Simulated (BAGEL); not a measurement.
# SiH2OF (SMILES O[SiH]F): UHF/x2c-SVPall (DKH2, density fitting with svp-jkfit)

What is the vertical doublet–quartet gap of SiH2OF at UHF/x2c-SVPall (DKH2, density fitting with svp-jkfit)? 

The calculation is run with BAGEL 1.2.2.

6 further runs of the same task are left out: 6 set aside as unsound or not needed.

## 1. The structure to begin with

SiH2OF has 5 atoms, charge 0, and is taken as a doublet. As SMILES, `O[SiH]F`. The shape is that of a PBE0-D4/def2-TZVP optimisation. This is one conformer, not always the lowest.

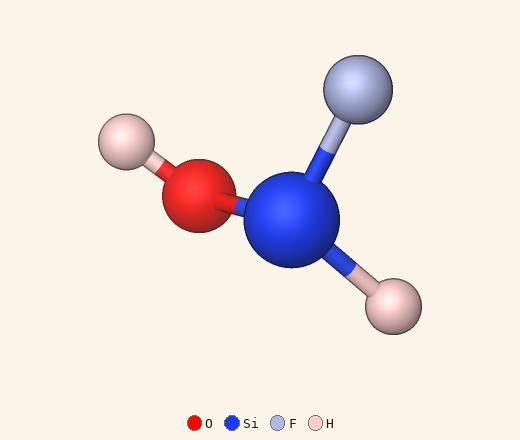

Viewed from a chosen angle; oxygen red, silicon blue, fluorine light blue, hydrogen pink.

## 2. A single-point energy at UHF/x2c-SVPall (DKH2, density fitting with svp-jkfit)

Input file calc.json:

```json
{ "bagel" : [

{
  "title" : "molecule",
  "basis" : "x2c-svpall.json",
  "df_basis" : "svp-jkfit",
  "dkh" : true,
  "geometry" : [
    { "atom" : "O", "xyz" : [    -1.16255951,    -1.67165173,    -0.52213133 ] },
    { "atom" : "Si", "xyz" : [     0.53649325,     0.46430571,     0.93182395 ] },
    { "atom" : "F", "xyz" : [     0.39117331,     3.11143406,    -0.53498147 ] },
    { "atom" : "H", "xyz" : [    -2.95647652,    -1.44582946,    -0.63872743 ] },
    { "atom" : "H", "xyz" : [     3.19136948,    -0.45844756,     0.76420524 ] }
  ]
},

{
  "title" : "uhf",
  "nopen" : 1
},

{
  "title" : "print",
  "file" : "orbitals.molden",
  "orbitals" : true
}

]}
```

The basis set x2c-SVPall is read from a file made from the Basis Set Exchange's data (not shown).

On the command line:

```
$ BAGEL_NUM_THREADS=1 BAGEL calc.json > calc.out
```

The log of the run:

```text
* using 1 threads per process

  ===============================================================
  ===============================================================

  *** Geometry ***

  { "atom" : "O", "xyz" : [     -1.162560,     -1.671652,     -0.522131 ] },
  { "atom" : "Si", "xyz" : [      0.536493,      0.464306,      0.931824 ] },
  { "atom" : "F", "xyz" : [      0.391173,      3.111434,     -0.534981 ] },
  { "atom" : "H", "xyz" : [     -2.956477,     -1.445829,     -0.638727 ] },
  { "atom" : "H", "xyz" : [      3.191369,     -0.458448,      0.764205 ] },

  Number of auxiliary basis functions:      318

  Since a DF basis is specified, we compute 2- and 3-index integrals:
    o Being stored without compression. Storage requirement is 0.008 GB

  Number of basis functions:       56
  Number of electrons      :       33

    * METHOD: MOLECULE                             0.07

  *** Open-shell HF ***

  === Nuclear Repulsion ===
   110.1367670048

      * DIIS with orbital gradients will be used.

  === UHF iteration (x2c-svpall.json) ===
      0       -464.70994906          0.06053194           0.03
      1       -464.85665772          0.04094285           0.03
      2       -464.91383477          0.02570694           0.03
      3       -464.95038807          0.00122997           0.03
      4       -464.95086892          0.00050753           0.03
      5       -464.95093036          0.00020086           0.03
      6       -464.95095257          0.00007217           0.03
      7       -464.95095844          0.00002440           0.03
      8       -464.95095966          0.00000919           0.03
      9       -464.95095992          0.00000394           0.03
     10       -464.95095996          0.00000181           0.03
     11       -464.95095997          0.00000066           0.03
     12       -464.95095997          0.00000026           0.03
     13       -464.95095997          0.00000013           0.03
     14       -464.95095997          0.00000005           0.03
     15       -464.95095997          0.00000003           0.03
     16       -464.95095997          0.00000002           0.03
     17       -464.95095997          0.00000001           0.03
    * SCF iteration converged.

    * S^2 (UHF) is 0.7536

    * Permanent dipole moment:
           (    0.536463,     0.204211,    -0.472351) a.u.

    * METHOD: UHF                                  0.64

    * METHOD: PRINT                                0.01

  ===============================================================
```

Run time: 0.88 s. Hardware: 1 thread of Arm Neoverse V1, shared host.

## 3. The quartet

Input file input.json:

```json
{ "bagel" : [

{
  "title" : "molecule",
  "basis" : "x2c-svpall.json",
  "df_basis" : "svp-jkfit",
  "dkh" : "true",
  "geometry" : [
    { "atom" : "O", "xyz" : [    -1.16255951,    -1.67165173,    -0.52213133 ] },
    { "atom" : "Si", "xyz" : [     0.53649325,     0.46430571,     0.93182395 ] },
    { "atom" : "F", "xyz" : [     0.39117331,     3.11143406,    -0.53498147 ] },
    { "atom" : "H", "xyz" : [    -2.95647652,    -1.44582946,    -0.63872743 ] },
    { "atom" : "H", "xyz" : [     3.19136948,    -0.45844756,     0.76420524 ] }
  ]
},

{
  "title" : "uhf",
  "nopen" : 3
},

{
  "title" : "print",
  "file" : "orbitals.molden",
  "orbitals" : "true"
}

]}
```

The basis set x2c-SVPall is read from a file made from the Basis Set Exchange's data (not shown).

On the command line:

```
$ BAGEL_NUM_THREADS=1 BAGEL input.json > input.out
```

The log of the run:

```text
* using 1 threads per process

  ===============================================================
  ===============================================================

  *** Geometry ***

  { "atom" : "O", "xyz" : [     -1.162560,     -1.671652,     -0.522131 ] },
  { "atom" : "Si", "xyz" : [      0.536493,      0.464306,      0.931824 ] },
  { "atom" : "F", "xyz" : [      0.391173,      3.111434,     -0.534981 ] },
  { "atom" : "H", "xyz" : [     -2.956477,     -1.445829,     -0.638727 ] },
  { "atom" : "H", "xyz" : [      3.191369,     -0.458448,      0.764205 ] },

  Number of auxiliary basis functions:      318

  Since a DF basis is specified, we compute 2- and 3-index integrals:
    o Being stored without compression. Storage requirement is 0.008 GB

  Number of basis functions:       56
  Number of electrons      :       33

    * METHOD: MOLECULE                             0.07

  *** Open-shell HF ***

  === Nuclear Repulsion ===
   110.1367670048

      * DIIS with orbital gradients will be used.

  === UHF iteration (x2c-svpall.json) ===
      0       -464.24930840          0.06124986           0.03
      1       -464.37023298          0.05759667           0.03
      2       -464.45431557          0.04223388           0.03
      3       -464.56864568          0.00349158           0.03
      4       -464.57304775          0.00238895           0.03
      5       -464.57577563          0.00165616           0.03
      6       -464.57837055          0.00113028           0.03
      7       -464.58057380          0.00094172           0.03
      8       -464.58173152          0.00094076           0.03
      9       -464.58170943          0.00092338           0.03
     10       -464.58176189          0.00094724           0.03
     11       -464.58174999          0.00091131           0.03
     12       -464.58102811          0.00060275           0.03
     13       -464.58141810          0.00047955           0.03
     14       -464.58186667          0.00033236           0.03
     15       -464.58220313          0.00026034           0.03
     16       -464.58240326          0.00020690           0.03
     17       -464.58260625          0.00014889           0.03
     18       -464.58270445          0.00012624           0.03
     19       -464.58275058          0.00012082           0.03
     20       -464.58276904          0.00012341           0.03
     21       -464.58276113          0.00012273           0.03
     22       -464.58276723          0.00013051           0.03
     23       -464.58276435          0.00012664           0.03
     24       -464.58275477          0.00012279           0.03
     25       -464.58277019          0.00013195           0.03
     26       -464.58274961          0.00010292           0.03
     27       -464.58279653          0.00007760           0.03
     28       -464.58281869          0.00006326           0.03
     29       -464.58282358          0.00005495           0.03
     30       -464.58283300          0.00004786           0.03
     31       -464.58284014          0.00002270           0.03
     32       -464.58284065          0.00001668           0.03
     33       -464.58284097          0.00000871           0.03
     34       -464.58284092          0.00000631           0.03
     35       -464.58284096          0.00000574           0.03
     36       -464.58284100          0.00000502           0.03
     37       -464.58284111          0.00000437           0.03
     38       -464.58284118          0.00000364           0.03
     39       -464.58284123          0.00000371           0.03
     40       -464.58284123          0.00000376           0.03
     41       -464.58284123          0.00000358           0.03
     42       -464.58284123          0.00000373           0.03
     43       -464.58284121          0.00000364           0.03
     44       -464.58284121          0.00000371           0.03
     45       -464.58284125          0.00000393           0.03
     46       -464.58284126          0.00000402           0.03
     47       -464.58284126          0.00000380           0.03
     48       -464.58284126          0.00000397           0.03
     49       -464.58284126          0.00000434           0.03
     50       -464.58284127          0.00000394           0.03
     51       -464.58284127          0.00000404           0.03
     52       -464.58284128          0.00000264           0.03
     53       -464.58284129          0.00000260           0.03
     54       -464.58284129          0.00000250           0.03
     55       -464.58284129          0.00000249           0.03
     56       -464.58284129          0.00000135           0.03
     57       -464.58284129          0.00000062           0.03
     58       -464.58284129          0.00000045           0.03
     59       -464.58284129          0.00000036           0.03
     60       -464.58284129          0.00000024           0.03
     61       -464.58284129          0.00000019           0.03
     62       -464.58284129          0.00000015           0.03
     63       -464.58284129          0.00000010           0.03
     64       -464.58284129          0.00000006           0.03
     65       -464.58284129          0.00000004           0.03
     66       -464.58284129          0.00000002           0.03
     67       -464.58284129          0.00000002           0.03
     68       -464.58284129          0.00000001           0.03
     69       -464.58284129          0.00000001           0.03
     70       -464.58284129          0.00000001           0.03
    * SCF iteration converged.

    * S^2 (UHF) is 3.7695

    * Permanent dipole moment:
           (    0.058275,     0.684095,     0.356438) a.u.

    * METHOD: UHF                                  2.22

    * METHOD: PRINT                                0.01

  ===============================================================
```

It took 2.5 s on 1 thread of Arm Neoverse V1, shared host.

## 4. What came out

At UHF/x2c-SVPall (DKH2, density fitting with svp-jkfit):

| quantity | value |
| --- | --- |
| doublet: total energy | -464.95096 Eh |
| doublet: dipole moment | 1.89 D |
| doublet: ⟨S²⟩ | 0.754 |
| quartet: total energy | -464.58284 Eh |
| quartet: dipole moment | 1.97 D |
| quartet: ⟨S²⟩ | 3.769 |
| vertical energy of the quartet above the doublet | 10.017 eV |

In words: At this shape the quartet lies 10.02 eV (231 kcal/mol) above the doublet.
